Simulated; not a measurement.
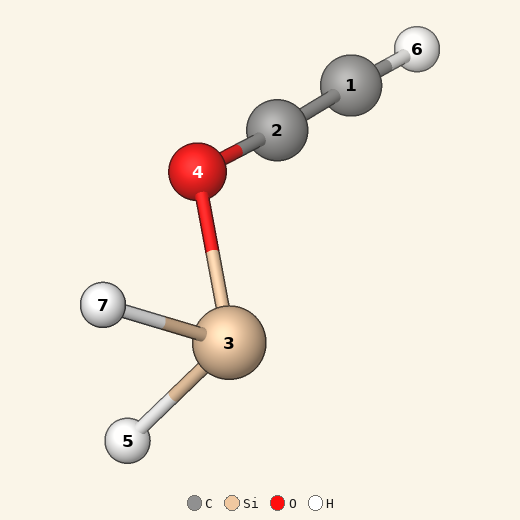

Atoms carry their numbers in the input. The species has charge −1 and is a spin singlet. The computed structure is the end point of a PBE0-D4/def2-TZVPD optimisation. No frequency run is at hand to confirm it as a minimum.

Which atoms are bonded, and how long are the bonds?

```tsv
bond	length (Å)
C1–C2	1.213
C1–H6	1.060
C2–O4	1.258
Si3–O4	1.842
Si3–H5	1.544
Si3–H7	1.538
```

The PBE0-D4/def2-TZVPD run behind this (7 atoms in its input) took 82 s of wall time on 2 threads of Arm Neoverse V1. The host was shared with other jobs. The program was a development build.
